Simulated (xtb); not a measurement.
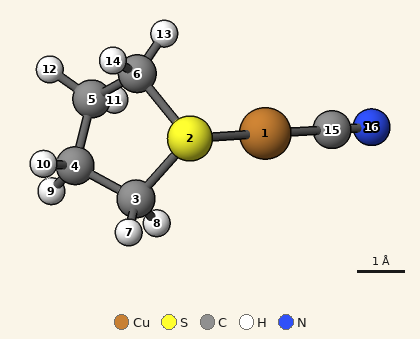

Figure 1. The input geometry (ball-and-stick view, seen at a tilt; atoms are numbered from 1 in the order of the input). Sticks mark near contacts.

**Run report: C₅H₈CuNS, frequency calculation (part 1 of 2)**

- system: C₅H₈CuNS (Cu(THT)(CN)), SMILES N#[C][Cu]<-[S]1CCCC1
- method: GFN1-xTB (xtb 6.7.1)

The geometry was optimised with GFN1-xTB.

Input (input.xyz)
```
16

Cu     0.97589400    -1.05515300    -1.99782200
S      0.91912900    -1.08011000     0.26896900
C     -0.86557700    -1.07683900     0.66551400
C     -1.18436700     0.28139200     1.28235800
C     -0.21105600     1.30222100     0.69248300
C      1.16566600     0.65992700     0.74323000
H     -1.04754300    -1.89150600     1.36603200
H     -1.44799500    -1.25130100    -0.23923300
H     -2.21961000     0.56041200     1.07447300
H     -1.05106500     0.23536700     2.36725900
H     -0.48130400     1.51973600    -0.34542800
H     -0.22666700     2.23477000     1.26108900
H      1.87354200     1.13165000     0.06405300
H      1.57256000     0.67429200     1.75570800
C      1.08872200    -1.11487500    -3.90124000
N      1.13967900    -1.12997200    -5.05744600
```

File .CHRG
```
0
```

File .UHF
```
0
```

File xcontrol
```
$hess
   step=0.1
$end
```

Launch command:
```bash
xtb --hess --input xcontrol --gfn1 -- input.xyz > xtb.out
```

Output
```
* xtb version 6.7.1
   ID    Z sym.   atoms
    1   29 Cu     1
    2   16 S      2
    3    6 C      3-6, 15
    4    1 H      7-14
    5    7 N      16

           -------------------------------------------------
          |                Calculation Setup                |
           -------------------------------------------------

          program call               : xtb --hess --input xcontrol --gfn1 -- input.xyz
          coordinate file            : input.xyz
          omp threads                :                     1

########################################################################
[WARNING] Please study the warnings concerning your input carefully
-1- prog_main_parseArguments: The use of '--gfn1' is discouraged, please use '--gfn 1' next time
########################################################################

           -------------------------------------------------
          |                 G F N 1 - x T B                 |
           -------------------------------------------------

      * Hamiltonian:
        H0-scaling (s, p, d)           1.850000    2.250000    2.000000
        zeta-weighting                 0.000000
      * Dispersion:
        s8                             2.400000
        a1                             0.630000
        a2                             5.000000
        s9                             0.000000
      * Repulsion:
        kExp                           1.500000
        rExp                           1.000000
      * Coulomb:
        alpha                          2.000000
        third order                    atomic
        anisotropic                    false
      * Halogen bond correction:
        rad-scale                      1.300000
        damping                        0.440000

          ...................................................
          :                      SETUP                      :
          :.................................................:
          :  # basis functions                  60          :
          :  # atomic orbitals                  58          :
          :  # shells                           34          :
          :  # electrons                        50          :
          :  # halogen bonds                     0          :
          :  max. iterations                   250          :
          :  Hamiltonian                  GFN1-xTB          :
          :  restarted?                      false          :
          :  GBSA solvation                  false          :
          :  PC potential                    false          :
          :  electronic temp.          300.0000000     K    :
          :  accuracy                    1.0000000          :
          :  -> integral cutoff          0.2500000E+02      :
          :  -> integral neglect         0.1000000E-07      :
          :  -> SCF convergence          0.1000000E-05 Eh   :
          :  -> wf. convergence          0.2000000E-04 e    :
          :  Broyden damping             0.4000000          :
          :  net charge                          0          :
          :  unpaired electrons                  0          :
          ...................................................

 iter      E             dE          RMSdq      gap      omega  full diag
   1    -26.4761156 -0.264761E+02  0.870E+00    4.47       0.0  T
   2    -26.5199071 -0.437915E-01  0.527E+00    3.73       1.0  T
   3    -26.5139283  0.597886E-02  0.109E+00    3.49       1.0  T
   4    -26.5218568 -0.792858E-02  0.278E-01    3.48       1.0  T
   5    -26.5227132 -0.856349E-03  0.313E-02    3.56       1.0  T
   6    -26.5227267 -0.135555E-04  0.642E-03    3.57       3.9  T
   7    -26.5227271 -0.328786E-06  0.118E-03    3.57      21.1  T
   8    -26.5227271 -0.128337E-07  0.284E-04    3.57      88.1  T
   9    -26.5227271 -0.334690E-09  0.772E-05    3.57     323.7  T
  10    -26.5227271 -0.388631E-10  0.252E-05    3.57     990.5  T

   *** convergence criteria satisfied after 10 iterations ***

         #    Occupation            Energy/Eh            Energy/eV
      -------------------------------------------------------------
         1        2.0000           -0.9340438             -25.4166
       ...           ...                  ...                  ...
        19        2.0000           -0.4455767             -12.1248
        20        2.0000           -0.4213838             -11.4664
        21        2.0000           -0.4178234             -11.3696
        22        2.0000           -0.4178205             -11.3695
        23        2.0000           -0.4154521             -11.3050
        24        2.0000           -0.4149858             -11.2923
        25        2.0000           -0.3949492             -10.7471 (HOMO)
        26                         -0.2639124              -7.1814 (LUMO)
        27                         -0.2327815              -6.3343
        28                         -0.2039625              -5.5501
        29                         -0.1890647              -5.1447
        30                         -0.1474580              -4.0125
       ...                                ...                  ...
        58                          1.1265483              30.6549
      -------------------------------------------------------------
                  HL-Gap            0.1310369 Eh            3.5657 eV
             Fermi-level           -0.3294308 Eh           -8.9643 eV

 SCC (total)                   0 d,  0 h,  0 min,  0.014 sec
 SCC setup                      ...        0 min,  0.000 sec (  0.609%)
 Dispersion                     ...        0 min,  0.000 sec (  0.358%)
 classical contributions        ...        0 min,  0.000 sec (  0.166%)
 integral evaluation            ...        0 min,  0.003 sec ( 22.948%)
 iterations                     ...        0 min,  0.004 sec ( 28.337%)
 molecular gradient             ...        0 min,  0.007 sec ( 46.623%)
 printout                       ...        0 min,  0.000 sec (  0.883%)

         :::::::::::::::::::::::::::::::::::::::::::::::::::::
         ::                     SUMMARY                     ::
         :::::::::::::::::::::::::::::::::::::::::::::::::::::
         :: total energy             -26.246812945162 Eh    ::
         :: gradient norm              0.000088295060 Eh/a0 ::
         :: HOMO-LUMO gap              3.565694562174 eV    ::
         ::.................................................::
         :: SCC energy               -26.522727083891 Eh    ::
         :: -> electrostatic           0.026901666203 Eh    ::
         :: repulsion energy           0.283631445313 Eh    ::
         :: dispersion energy         -0.007717306584 Eh    ::
         :: halogen bond corr.         0.000000000000 Eh    ::
         :: add. restraining           0.000000000000 Eh    ::
         :: total charge               0.000000000000 e     ::
         :::::::::::::::::::::::::::::::::::::::::::::::::::::

           -------------------------------------------------
          |                Numerical Hessian                |
           -------------------------------------------------
step length          :   0.10000
SCC accuracy         :   0.30000
Hessian scale factor :   1.00000
frozen atoms in %    :   0.00000    0
RMS gradient         :   0.00009
estimated CPU  time      0.02 min

writing file <hessian>.

 projected vibrational frequencies (cm⁻¹)
eigval :       -0.00    -0.00     0.00     0.00     0.00     0.00
eigval :       14.56    35.52    52.72    90.82   118.65   225.03
eigval :      244.65   252.02   264.23   453.75   468.46   518.57
eigval :      731.94   740.32   812.89   870.16   894.61   929.48
eigval :     1005.65  1023.65  1060.21  1074.14  1144.19  1186.22
eigval :     1193.68  1236.22  1253.84  1304.69  1322.27  1432.82
eigval :     1437.39  1447.84  1461.02  2292.00  3033.07  3045.19
eigval :     3051.82  3053.80  3064.84  3073.41  3083.98  3085.96
           -------------------------------------------------
          |                Property Printout                |
           -------------------------------------------------

    * Orbital Energies and Occupations

         #    Occupation            Energy/Eh            Energy/eV
      -------------------------------------------------------------
         1        2.0000           -0.9340440             -25.4166
       ...           ...                  ...                  ...
        13        2.0000           -0.5286675             -14.3858
        14        2.0000           -0.5173693             -14.0783
        15        2.0000           -0.5119076             -13.9297
        16        2.0000           -0.4991681             -13.5831
        17        2.0000           -0.4674620             -12.7203
        18        2.0000           -0.4455857             -12.1250
        19        2.0000           -0.4455767             -12.1248
        20        2.0000           -0.4213839             -11.4664
        21        2.0000           -0.4178236             -11.3696
        22        2.0000           -0.4178207             -11.3695
        23        2.0000           -0.4154522             -11.3050
        24        2.0000           -0.4149859             -11.2923
        25        2.0000           -0.3949493             -10.7471 (HOMO)
        26                         -0.2639124              -7.1814 (LUMO)
        27                         -0.2327816              -6.3343
        28                         -0.2039625              -5.5501
        29                         -0.1890648              -5.1447
        30                         -0.1474580              -4.0125
        31                         -0.1462250              -3.9790
        32                         -0.1451447              -3.9496
        33                         -0.1381640              -3.7596
        34                         -0.1229737              -3.3463
        35                         -0.1183758              -3.2212
        36                         -0.1143927              -3.1128
       ...                                ...                  ...
        58                          1.1265483              30.6549
      -------------------------------------------------------------
                  HL-Gap            0.1310369 Eh            3.5657 eV
             Fermi-level           -0.3294309 Eh           -8.9643 eV

  Mulliken/CM5 charges         n(s)   n(p)   n(d)
     1Cu   -0.02770  0.09049   0.670  0.469  9.889
     2S    -0.01542 -0.11616   1.921  4.089  0.005
     3C     0.02260 -0.07204   1.045  2.933  0.000
     4C    -0.04962 -0.15732   1.035  3.015  0.000
     5C    -0.04754 -0.15526   1.036  3.012  0.000
     6C     0.02438 -0.07007   1.043  2.933  0.000
     7H     0.04543  0.10161   0.955  0.000  0.000
     8H     0.04984  0.10607   0.950  0.000  0.000
     9H     0.04690  0.10142   0.953  0.000  0.000
    10H     0.03735  0.09293   0.963  0.000  0.000
    11H     0.04399  0.09983   0.956  0.000  0.000
    12H     0.04549  0.09996   0.955  0.000  0.000
    13H     0.05520  0.11126   0.945  0.000  0.000
    14H     0.03939  0.09610   0.961  0.000  0.000
    15C     0.05054  0.11605   1.197  2.753  0.000
    16N    -0.32084 -0.44486   1.680  3.641  0.000

Wiberg/Mayer (AO) data.
largest (>0.10) Wiberg bond orders for each atom

 ---------------------------------------------------------------------------
     #   Z sym  total        # sym  WBO       # sym  WBO       # sym  WBO
```

Timing: the xtb run behind this (16 atoms in its input) took 1.4 s (wall time) on one thread of AMD EPYC 9R45 (Zen 5). The host was shared, so the time is rough.
